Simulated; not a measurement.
**What a change does: single-point calculation on SiNH₄O**

System: SiNH₄O, multiplicity 2, SMILES [NH][SiH2]O.
Method of run A: UKS PBE0-D4/def2-TZVPP.

The geometry comes from this level: PBE0-D4/def2-TZVP. Text and figures count atoms from 1; the logs count them from 0 in places.

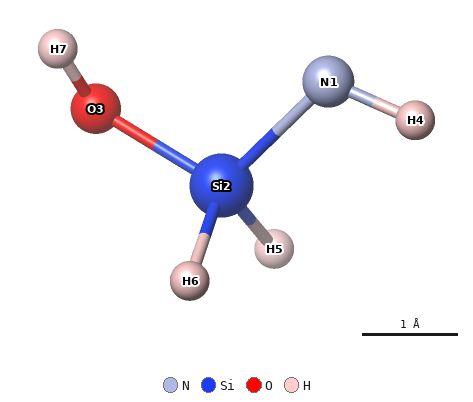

Fig. 1: The input geometry (ball-and-stick view, seen at a tilt; atoms are numbered from 1 in the order of the input). Bond lengths as drawn: H–N 1.02 Å, H–O 0.96 Å, H–Si 1.48 to 1.49 Å, N–Si 1.74 Å and O–Si 1.64 Å.

Input file, run A:
```yaml
crystal:
  periodic: [false, false, false]
  atoms:
    - {symbol: N, position_ang: [-1.219713, -0.362609, 0.666653]}
    - {symbol: Si, position_ang: [0.116643, 0.212096, -0.289999]}
    - {symbol: O, position_ang: [1.398529, -0.795133, -0.146905]}
    - {symbol: H, position_ang: [-2.101004, 0.125483, 0.496327]}
    - {symbol: H, position_ang: [-0.184326, 0.263020, -1.742090]}
    - {symbol: H, position_ang: [0.414583, 1.577184, 0.236195]}
    - {symbol: H, position_ang: [1.636587, -1.088040, 0.734220]}
basis:
  gaussian: {orbitals: def2-TZVPP}
magnetization: {spin_polarized: true, initial_magnetization: 1}
hamiltonian: {xc: pbe0, dispersion: d4}
output: {orbitals: {seedname: orbitals}}
```

Hardware: 2 CPU threads, shared host.

Output (run A):
```
Functional definition: PBE0
  parameter a = 0.25
  parameter kappa = 0.804
  parameter beta = 0.06672455060314922
  exchange = (1 - a)*pbe_x(kappa = kappa, mu = beta*pi^2/3) + a*exact_x
  correlation = pbe_c(beta = beta)
833 factors; their error is unknown
mean field evaluation 1: about -11465.1179 eV, gradient 4.9e1 eV
mean field evaluation 2: about -11448.8009 eV, gradient 7.7e1 eV
mean field evaluation 4: about -11474.1213 eV, gradient 2.2e0 eV
mean field evaluation 8: about -11474.1510 eV, gradient 1.1e-1 eV
mean field evaluation 16: about -11474.1747 eV, gradient 2.2e-3 eV
mean field -11474.17467851 eV, -421.6681419602 hartree, gradient 4.0e-5 eV, S^2 0.754244; 2 other end points of the search recorded, 0 dependent functions left out
reference -11474.17470398 eV, -421.6681428963 hartree; 17, 16 occupied and 143, 144 virtual orbitals, 833 factors
Total energy: -11474.25764604 eV, -421.6711909609 hartree
```

Run B used a changed input.

The two runs side by side:

```csv
quantity,run A,run B
outcome,converged,converged
total energy (hartree),−421.671191,−421.689694
HOMO (eV),−8.11,−8.16
LUMO (eV),−3.40,−3.47
⟨S²⟩,0.754,0.754
basis functions,160,304
wall time (shared host),4.5 s,12 s
```

Which change of the input explains these differences?

The change (lines with − go, lines with + come):
```diff
-  gaussian: {orbitals: def2-TZVPP}
+  gaussian: {orbitals: "def2-QZVPP.json"}
```

The total energy of run B is 11.6 kcal/mol lower, which measures the change of settings and not a stability. The HOMO goes from −8.11 to −8.16 eV. The LUMO goes from −3.40 to −3.47 eV. The basis functions go from 160 to 304.

Output (run B):
```
Functional definition: PBE0
  parameter a = 0.25
  parameter kappa = 0.804
  parameter beta = 0.06672455060314922
  exchange = (1 - a)*pbe_x(kappa = kappa, mu = beta*pi^2/3) + a*exact_x
  correlation = pbe_c(beta = beta)
986 factors; their error is unknown
mean field evaluation 1: about -11464.9821 eV, gradient 5.1e1 eV
mean field evaluation 2: about -11445.6563 eV, gradient 8.1e1 eV
mean field evaluation 4: about -11474.6220 eV, gradient 3.1e0 eV
mean field evaluation 8: about -11474.6714 eV, gradient 1.3e-1 eV
mean field evaluation 16: about -11474.6782 eV, gradient 2.2e-3 eV
mean field -11474.67816714 eV, -421.6866448261 hartree, gradient 5.2e-5 eV, S^2 0.754439; 2 other end points of the search recorded, 0 dependent functions left out
reference -11474.67819867 eV, -421.6866459848 hartree; 17, 16 occupied and 287, 288 virtual orbitals, 986 factors
Total energy: -11474.76114073 eV, -421.6896940494 hartree
```
